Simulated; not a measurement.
# SiC/Be2C/Hf: a contact from a semiconductor to a metal, part 4 of 5

Wanted: barrier heights, local density of states and T(E) for SiC/Be2C/Hf. The semiconductor is SiC zinc blende(111), undoped, with its far face capped by hydrogen, and the metal is Hf hcp(0001), with Be2C fluorite(111) between them (whole trilayers). After relaxation the nearest pair at the metal is Hf–Be at 2.57 Å, at a slant. The common net has a side of 3.062 Å, which strains the semiconductor by -1.1 %, the layer between by +0.0 % and the metal by -4.3 %, against typed lattice constants near PBE's. The first steps treat the bulk crystals alone.

PBE DFT, plane waves, PAW files (the session's first sound run).

So far. Step 4 (Relaxation): The largest force component on a free atom ends at 0.018 eV/Å. At one or more of this run's solves the program warned of density in the dipole ramp over its bound, where dipole, forces and levels can be off. Step 5 (T(E) from the semiconductor into the metal, atomic …): The semiconductor's channels close between -0.85 and +0.50 eV. In the worse lead the potential repeats within 7 meV, which the program lets pass.

**6. T(E) from the semiconductor into the metal, atomic planes in the barrier 9, gap between the electrodes 10.34 Å**

Level of this step: PBE DFT, plane waves, PAW files; ballistic transmission by layer matching between semi-infinite leads.

System of this step: SiC/Be2C/Hf. The cell holds 36 atoms: 10 C, 7 Si, 6 Be, 12 Hf and 1 H. Cell: a = 3.062 Å, b = 3.062 Å, c = 70.130 Å, α = 90.0°, β = 90.0°, γ = 120.0°. Regions: left electrode, 14 atoms (7 C and 7 Si); barrier, 9 atoms (6 Be and 3 C); right electrode, 12 atoms (12 Hf). Vacuum lies along c.

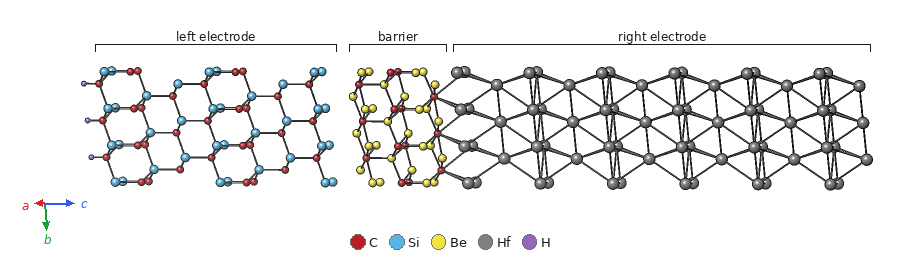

The cell of this step (carbon red, silicon blue, beryllium yellow, hafnium grey, hydrogen purple). Bonds to atoms that aren't drawn are left out. 1×3×1 cells are drawn. Some periodic images of atoms are drawn too.

A thicker layer between them.

The input, input.yaml:

```yaml
crystal:
  lattice:
    - [3.062, 0.0, 0.0]
    - [-1.531, 2.6517697864, 0.0]
    - [0.0, 0.0, 70.1296639056]
  atoms:
    - { symbol: C, position: [0.66666667, 0.33333333, 0.1155003396] }
    - { symbol: Si, position: [0.0, 0.0, 0.1246331331] }
    - { symbol: C, position: [0.0, 0.0, 0.15164208] }
    - { symbol: Si, position: [0.33333333, 0.66666667, 0.1607748734] }
    - { symbol: C, position: [0.33333333, 0.66666667, 0.1877838203] }
    - { symbol: Si, position: [0.66666667, 0.33333333, 0.1969166138] }
    - { symbol: C, position: [0.66666667, 0.33333333, 0.2239255606] }
    - { symbol: Si, position: [0.0, 0.0, 0.2330583541] }
    - { symbol: C, position: [0.0, 0.0, 0.2600673009] }
    - { symbol: Si, position: [0.33333333, 0.66666667, 0.2692000944] }
    - { symbol: C, position: [0.33333333, 0.66666667, 0.2962090413] }
    - { symbol: Si, position: [0.66666667, 0.33333333, 0.3053418347] }
    - { symbol: C, position: [0.66666667, 0.33333333, 0.3324016314] }
    - { symbol: Si, position: [0.0, 0.0, 0.3414251035] }
    - { symbol: Be, position: [0.33333333, 0.66666667, 0.373876137] }
    - { symbol: C, position: [0.66666667, 0.33333333, 0.383719778] }
    - { symbol: Be, position: [0.0, 0.0, 0.39019543] }
    - { symbol: Be, position: [0.66666667, 0.33333333, 0.4096554832] }
    - { symbol: C, position: [0.0, 0.0, 0.4201234085] }
    - { symbol: Be, position: [0.33333333, 0.66666667, 0.4269844745] }
    - { symbol: Be, position: [0.0, 0.0, 0.4460706707] }
    - { symbol: C, position: [0.33333333, 0.66666667, 0.4572728956] }
    - { symbol: Be, position: [0.66666667, 0.33333333, 0.4621685232] }
    - { symbol: Hf, position: [0.0, 0.0, 0.488833912] }
    - { symbol: Hf, position: [0.66666667, 0.33333333, 0.5260685903] }
    - { symbol: Hf, position: [0.0, 0.0, 0.5635116525] }
    - { symbol: Hf, position: [0.66666667, 0.33333333, 0.6009197902] }
    - { symbol: Hf, position: [0.0, 0.0, 0.6383279279] }
    - { symbol: Hf, position: [0.66666667, 0.33333333, 0.6757360656] }
    - { symbol: Hf, position: [0.0, 0.0, 0.7131442033] }
    - { symbol: Hf, position: [0.66666667, 0.33333333, 0.7505523409] }
    - { symbol: Hf, position: [0.0, 0.0, 0.7879604786] }
    - { symbol: Hf, position: [0.66666667, 0.33333333, 0.8253686163] }
    - { symbol: Hf, position: [0.0, 0.0, 0.862776754] }
    - { symbol: Hf, position: [0.66666667, 0.33333333, 0.9001848917] }
    - { symbol: H, position: [0.66666667, 0.33333333, 0.0998151083] }
kpoints:
  mp_grid: { grid: [12, 12, 1] }
scf:
  occupations: { method: fermi_dirac, width: 0.1 }
  max_iter: 150
hamiltonian:
  xc: pbe
efield:
  axis: 3
  dipole_correction: true
output:
  transmission:
    kmesh: [18, 18]
    e_range: [-2.5, 2.5]
    de: 0.05
    leads: [[5, 7], [29, 31]]
  dos: { projected: true, e_range: [-6, 5], de: 0.05 }
  write_potential: true
  write_density: true
  volumetric_format: npy
```

Run with:

```sh
dft run input.yaml --threads 4 --pin off --max-ram 10240MiB --backend cpu --events-out ev --progress --plain --runs-dir out
```

Numbers of over 12 decimals in the logs are rounded to 6 here.

Output:

```text
[...]
Crystal: 36 atoms, lattice volume = 569.433 Å³
Basis set: ecut = 420 eV, 11107 PW (Γ)
Bands: 236, of which v1, the nominal top of the filled ones, is band 197 counted from 1 (196 counted from 0)
Symmetry: 6 space group operations
[...]
k-points: 19 of 144 (time reversal used)
[...]
SCF iter   1: F=—  HF=-196190.114496 eV  |F-HF|=—  |Δ(HF+E_count)|=         —  Δρ=8.78e-3  dr2=4.97e1  ethr=1.77e-3  p=-0.140 e·Å  D=-4.46e-2 V/Å  ΔV_dip=3.13 eV  dr2_dipole=4.13e1  V_vac-E_F(+/−)=4.69/1.65 eV  ⟨swp⟩=8.4  Hψ=20854  notcnv=0  defer=43
[...]
SCF iter  15: F=-196189.693100 eV  HF=-196189.693100 eV  |F-HF|=9.32e-8  |Δ(HF+E_count)|=   7.51e-9  Δρ=1.09e-6  dr2=5.61e-8  ethr=2.54e-11  p=-0.051 e·Å  D=-1.63e-2 V/Å  ΔV_dip=1.15 eV  dr2_dipole=4.81e-8  V_vac-E_F(+/−)=4.32/3.27 eV  ⟨swp⟩=15.1  Hψ=19497  notcnv=0
[...]
SCF 1 converged in 15 iterations: F = -196189.693100 eV  dr2 = 5.61e-8
[...]
transmission: 204 of 2035 steps passed
transmission: 408 of 2035 steps passed
[...]
transmission: 2035 of 2035 steps passed
[...]
SCF converged after 15 iterations
Free energy (F): -196189.693100 eV
[...]
Internal energy: -196189.204800 eV  (E = F + TS)
E sigma→0 (E₀):  -196189.448950 eV
Entropy (-TS):   -0.488300 eV (-13.564 meV/atom)
Fermi energy:    12.453494 eV
Dipole field:    D = -0.016165 V/Å  (p = -0.050871 e·Å, saw-weighted, corrected)
Work function:   Φ+ = 4.3086 eV (in doubt: plateau slope 6.5e-1 eV/Å)   Φ− = 3.2749 eV
[...]
--- Band table (eV; the first three rows and the last of 19) ---
  k-point 0: bands = [... 193 lower, 12.8609, 12.9284, 13.0513, 13.1560, 13.6181, 13.6181, 13.7873, 13.7873, ... 35 higher]
  k-point 1: bands = [... 193 lower, 12.8801, 12.9427, 13.0145, 13.0511, 13.3209, 13.5107, 13.5250, 13.6015, ... 35 higher]
  k-point 2: bands = [... 193 lower, 12.5882, 12.6552, 12.7378, 12.7758, 12.8663, 12.9490, 13.0571, 13.1840, ... 35 higher]
  k-point 18: bands = [... 193 lower, 11.2548, 11.5792, 11.5902, 12.3340, 12.3898, 12.4022, 12.4316, 12.4368, ... 35 higher]
--- Transmission ---
  basis      : 73 plane waves across, 55 finite elements along
  points     : 37, standing for a mesh of 18 x 18
[...]
channels       : 0.000000e0 a spin
[...]
slowest decay  : 0.1649 /Å at (0.5000, 0.0000)
[...]
channels       : 6.296296e-1 a spin
[...]
slowest decay  : 0.0356 /Å at (0.2222, 0.0000)
  junction   : crystal 0 to crystal 1, 16.97 to 44.15 Å
    transmission   : 0.000000e0 a spin
[...]
```

Wall time 6.1 min (4 threads of Arm Neoverse V2, shared host); peak memory 4.5 GiB.

This step gave:

```yaml
free_energy: -196189.6931 eV
fermi_energy: 12.45 eV
potential_step_in_the_lower_lead: 5.3 meV
potential_step_in_the_upper_lead: 4.5 meV
```

One spin. The transmission, zone mean by energy, zero at the Fermi level:

| energy (eV) | transmission, zone mean |
| --- | --- |
| -2.5000 | 0.192 |
| -2.4000 | 0.225 |
| -2.2500 | 0.143 |
| -2.0000 | 0.0306 |
| -1.7500 | 4.7e-4 |
| -1.5000 | 0.00399 |
| -1.2500 | 0.00169 |
| -1.0000 | 0 |
| -0.7500 | 0 |
| -0.5000 | 0 |
| -0.2500 | 0 |
| 0.0000 | 0 |
| 0.2500 | 0 |
| 0.5000 | 0 |
| 0.7500 | 9.0e-4 |
| 1.0000 | 0.00239 |
| 1.2500 | 0.00416 |
| 1.5000 | 0.00834 |
| 1.7500 | 0.0271 |
| 1.9500 | 0.0958 |
| 2.0000 | 0.0951 |
| 2.2500 | 0.0634 |
| 2.5000 | 0.0871 |

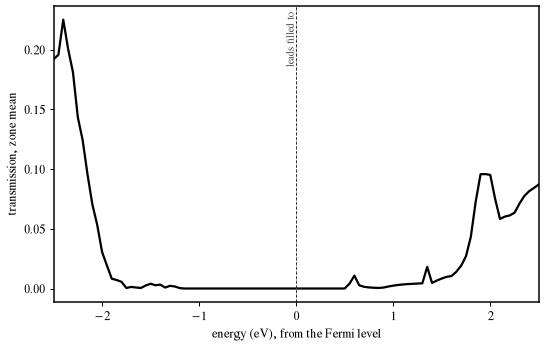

Transmission, zone mean, plotted against energy.

One spin. The open channels, zone mean by energy, zero at the Fermi level:

| energy (eV) | lower lead | upper lead |
| --- | --- | --- |
| -2.5000 | 1.48 | 0.667 |
| -2.2500 | 1.35 | 0.639 |
| -2.0000 | 1.03 | 0.552 |
| -1.7500 | 0.75 | 0.534 |
| -1.5000 | 0.472 | 0.676 |
| -1.2500 | 0.287 | 0.941 |
| -1.0000 | 0.0617 | 1.31 |
| -0.7500 | 0 | 1.34 |
| -0.5000 | 0 | 0.731 |
| -0.2500 | 0 | 0.469 |
| 0.0000 | 0 | 0.630 |
| 0.2500 | 0 | 1.31 |
| 0.5000 | 0.00926 | 1.19 |
| 0.7500 | 0.0648 | 1.19 |
| 1.0000 | 0.120 | 1.18 |
| 1.2500 | 0.176 | 0.713 |
| 1.5000 | 0.25 | 0.682 |
| 1.7500 | 0.343 | 0.812 |
| 2.0000 | 0.361 | 0.929 |
| 2.2500 | 0.509 | 1.13 |
| 2.5000 | 0.602 | 1.16 |

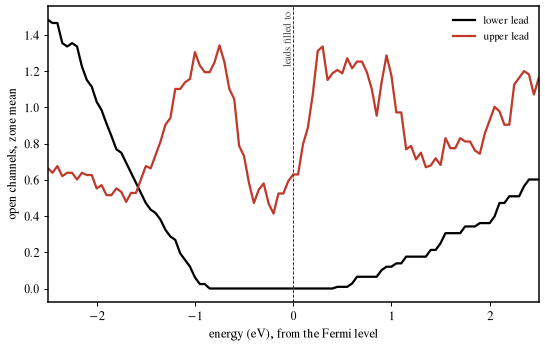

Open channels, zone mean, plotted against energy.

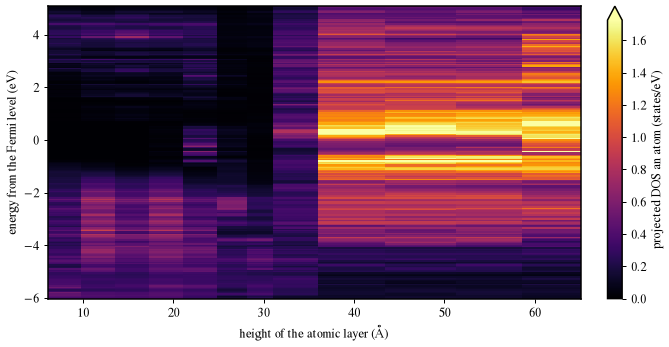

Projected DOS an atom over height of the atomic layer and energy from the Fermi level. Layers: H C Si C Si C Si C Si C Si C Si C Si Be C Be Be C Be Be BeC Hf Hf Hf Hf Hf Hf Hf Hf Hf Hf Hf Hf; projections on atoms miss part of the total, and the computed bands can run out at the top of the range; a column is the mean of 3 neighbouring layers, the last of those left over.

The semiconductor's channels close between -0.90 and +0.45 eV. In the worse lead the potential repeats within 5.3 meV, which the program lets pass. At one or more of this run's solves the program warned of density in the dipole ramp over its bound, where dipole, forces and levels can be off.

**7. T(E) from the semiconductor into the metal, atomic planes in the barrier 12, gap between the electrodes 12.89 Å**

System of this step: SiC/Be2C/Hf. The cell holds 39 atoms: 11 C, 7 Si, 8 Be, 12 Hf and 1 H. Cell: a = 3.062 Å, b = 3.062 Å, c = 72.683 Å, α = 90.0°, β = 90.0°, γ = 120.0°. Regions: left electrode, 14 atoms (7 C and 7 Si); barrier, 12 atoms (8 Be and 4 C); right electrode, 12 atoms (12 Hf). Vacuum lies along c.

A thicker layer between them.

The input, input.yaml:

```yaml
crystal:
  lattice:
    - [3.062, 0.0, 0.0]
    - [-1.531, 2.6517697864, 0.0]
    - [0.0, 0.0, 72.683448764]
  atoms:
    - { symbol: C, position: [0.66666667, 0.33333333, 0.1114421528] }
    - { symbol: Si, position: [0.0, 0.0, 0.120254059] }
    - { symbol: C, position: [0.0, 0.0, 0.1463140272] }
    - { symbol: Si, position: [0.33333333, 0.66666667, 0.1551259335] }
    - { symbol: C, position: [0.33333333, 0.66666667, 0.1811859017] }
    - { symbol: Si, position: [0.66666667, 0.33333333, 0.189997808] }
    - { symbol: C, position: [0.66666667, 0.33333333, 0.2160577762] }
    - { symbol: Si, position: [0.0, 0.0, 0.2248696824] }
    - { symbol: C, position: [0.0, 0.0, 0.2509296507] }
    - { symbol: Si, position: [0.33333333, 0.66666667, 0.2597415569] }
    - { symbol: C, position: [0.33333333, 0.66666667, 0.2858015251] }
    - { symbol: Si, position: [0.66666667, 0.33333333, 0.2946134314] }
    - { symbol: C, position: [0.66666667, 0.33333333, 0.3207224627] }
    - { symbol: Si, position: [0.0, 0.0, 0.3294288887] }
    - { symbol: Be, position: [0.33333333, 0.66666667, 0.360739732] }
    - { symbol: C, position: [0.66666667, 0.33333333, 0.3702375097] }
    - { symbol: Be, position: [0.0, 0.0, 0.376485635] }
    - { symbol: Be, position: [0.66666667, 0.33333333, 0.3952619454] }
    - { symbol: C, position: [0.0, 0.0, 0.4053620726] }
    - { symbol: Be, position: [0.33333333, 0.66666667, 0.4119820702] }
    - { symbol: Be, position: [0.0, 0.0, 0.4303976593] }
    - { symbol: C, position: [0.33333333, 0.66666667, 0.4404977865] }
    - { symbol: Be, position: [0.66666667, 0.33333333, 0.4471177841] }
    - { symbol: Be, position: [0.33333333, 0.66666667, 0.4655333731] }
    - { symbol: C, position: [0.66666667, 0.33333333, 0.4763419999] }
    - { symbol: Be, position: [0.0, 0.0, 0.481065616] }
    - { symbol: Hf, position: [0.33333333, 0.66666667, 0.5067940974] }
    - { symbol: Hf, position: [0.0, 0.0, 0.5427205087] }
    - { symbol: Hf, position: [0.33333333, 0.66666667, 0.5788479822] }
    - { symbol: Hf, position: [0.0, 0.0, 0.6149417583] }
    - { symbol: Hf, position: [0.33333333, 0.66666667, 0.6510355343] }
    - { symbol: Hf, position: [0.0, 0.0, 0.6871293104] }
    - { symbol: Hf, position: [0.33333333, 0.66666667, 0.7232230865] }
    - { symbol: Hf, position: [0.0, 0.0, 0.7593168625] }
    - { symbol: Hf, position: [0.33333333, 0.66666667, 0.7954106386] }
    - { symbol: Hf, position: [0.0, 0.0, 0.8315044146] }
    - { symbol: Hf, position: [0.33333333, 0.66666667, 0.8675981907] }
    - { symbol: Hf, position: [0.0, 0.0, 0.9036919668] }
    - { symbol: H, position: [0.66666667, 0.33333333, 0.0963080332] }
kpoints:
  mp_grid: { grid: [12, 12, 1] }
scf:
  occupations: { method: fermi_dirac, width: 0.1 }
  max_iter: 150
hamiltonian:
  xc: pbe
efield:
  axis: 3
  dipole_correction: true
output:
  transmission:
    kmesh: [18, 18]
    e_range: [-2.5, 2.5]
    de: 0.05
    leads: [[5, 7], [32, 34]]
  dos: { projected: true, e_range: [-6, 5], de: 0.05 }
  write_potential: true
  write_density: true
  volumetric_format: npy
```

Output:

```text
[...]
Crystal: 39 atoms, lattice volume = 590.169 Å³
Basis set: ecut = 420 eV, 11463 PW (Γ)
Bands: 241, of which v1, the nominal top of the filled ones, is band 201 counted from 1 (200 counted from 0)
Symmetry: 6 space group operations
[...]
k-points: 19 of 144 (time reversal used)
[...]
points     : 37, standing for a mesh of 18 x 18
[...]
channels       : 0.000000e0 a spin
[...]
slowest decay  : 0.1651 /Å at (0.5000, 0.0000)
[...]
channels       : 6.296296e-1 a spin
[...]
slowest decay  : 0.0357 /Å at (0.2222, 0.0000)
  junction   : crystal 0 to crystal 1, 16.97 to 46.71 Å
    transmission   : 0.000000e0 a spin
[...]
[key lines of the parts left out:]
SCF converged after 16 iterations
Free energy (F): -196626.741314 eV
Fermi energy:    12.369055 eV
Dipole field:    D = -0.015525 V/Å  (p = -0.050634 e·Å, saw-weighted, corrected)
Work function:   Φ+ = 4.2159 eV (in doubt: plateau slope 1.1e0 eV/Å)   Φ− = 3.2757 eV (in doubt: plateau slope 1.3e-2 eV/Å)
```

The job ended after 7 min (4 threads; peak memory 4.7 GiB).

The semiconductor's channels close between -0.90 and +0.45 eV. In the worse lead the potential repeats within 7.7 meV, which the program lets pass. At one or more of this run's solves the program warned of density in the dipole ramp over its bound, where dipole, forces and levels can be off.

**8. Comparing the runs**

Times are for 4 threads of Arm Neoverse V2, shared host. Results by setting:

| no. | gap between the electrodes (Å) | potential step in the lower lead (meV) | time | memory (GiB) |
| --- | --- | --- | --- | --- |
| 1 | 7.78 | 2 | 5.6 min | 4.3 |
| 2 | 10.34 | 5.3 | 6.1 min | 4.5 |
| 3 | 12.89 | 7.7 | 7 min | 4.7 |

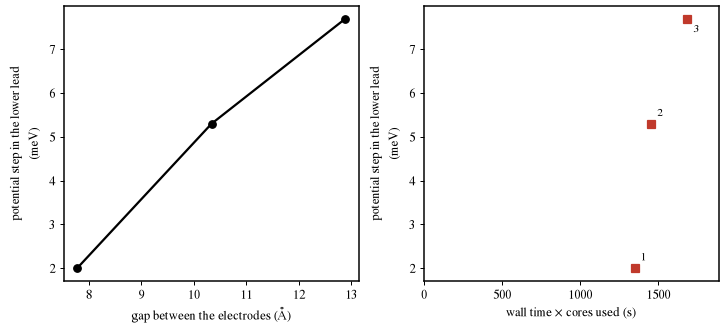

The series as plots; the last panel sets the first result against cost, with the runs numbered as in the table.

The runs together. Table of transmission, zone mean by energy, zero at the Fermi level:

| energy (eV) | 7.78 | 10.34 | 12.89 |
| --- | --- | --- | --- |
| -2.5000 | 0.161 | 0.192 | 0.0900 |
| -2.4000 | 0.102 | 0.225 | 0.0864 |
| -2.2500 | 0.0287 | 0.143 | 0.0748 |
| -2.0000 | 0.0124 | 0.0306 | 0.0341 |
| -1.7500 | 7.7e-4 | 4.7e-4 | 0.00113 |
| -1.5000 | 0.00411 | 0.00399 | 0.00660 |
| -1.2500 | 0.00257 | 0.00169 | 0.00194 |
| -1.0000 | 0 | 0 | 0 |
| -0.7500 | 0 | 0 | 0 |
| -0.5000 | 0 | 0 | 0 |
| -0.2500 | 0 | 0 | 0 |
| 0.0000 | 0 | 0 | 0 |
| 0.2500 | 0 | 0 | 0 |
| 0.5000 | 0 | 0 | 0 |
| 0.7500 | 0.0423 | 9.0e-4 | 1.3e-4 |
| 1.0000 | 0.0182 | 0.00239 | 0.00145 |
| 1.2500 | 0.0111 | 0.00416 | 0.00560 |
| 1.5000 | 0.0134 | 0.00834 | 0.0415 |
| 1.6000 | 0.0130 | 0.0104 | 0.0813 |
| 1.7500 | 0.0156 | 0.0271 | 0.0588 |
| 1.9500 | 0.0285 | 0.0958 | 0.0175 |
| 2.0000 | 0.0355 | 0.0951 | 0.0151 |
| 2.2500 | 0.154 | 0.0634 | 0.0226 |
| 2.4000 | 0.234 | 0.0814 | 0.0315 |
| 2.5000 | 0.203 | 0.0871 | 0.0352 |

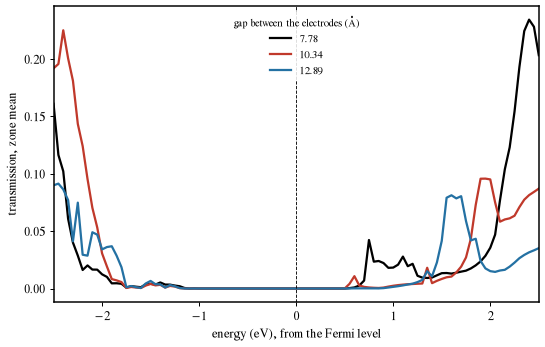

Transmission, zone mean, plotted against energy.

(Part 4 of 5 ends here.)

[Logs are printed without paths, hosts, clocks, repeated set-up lines and the standing remarks that a program may print on its own settings, such as how far it seeks lower states.]

[Hosts, paths, dates, database ids (printed as entryN), source tags and the programs' standing remarks are cut or masked in the printed files.]
